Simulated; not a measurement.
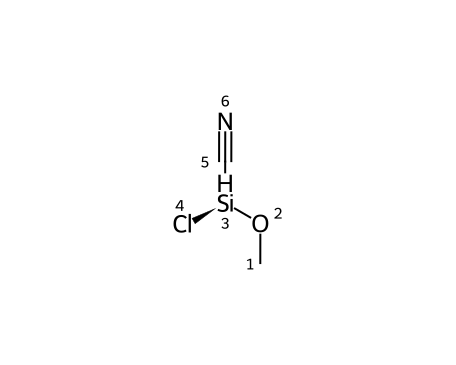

Skeletal drawing with numbered atoms; wedges and dashes mark any stereocentres. The configuration is that of a computed structure (PBE0-D4/def2-TZVP).

### Assign CIP descriptors.

Si3: S.

### Give a SMILES with the stereochemistry.

CO[Si@@H](Cl)C#N

Run time: the PBE0-D4/def2-TZVP relaxation behind this (10 atoms in its input) took 60 s of wall time on 4 threads of Arm Neoverse V1. The host was shared with other jobs. The program was a development build.
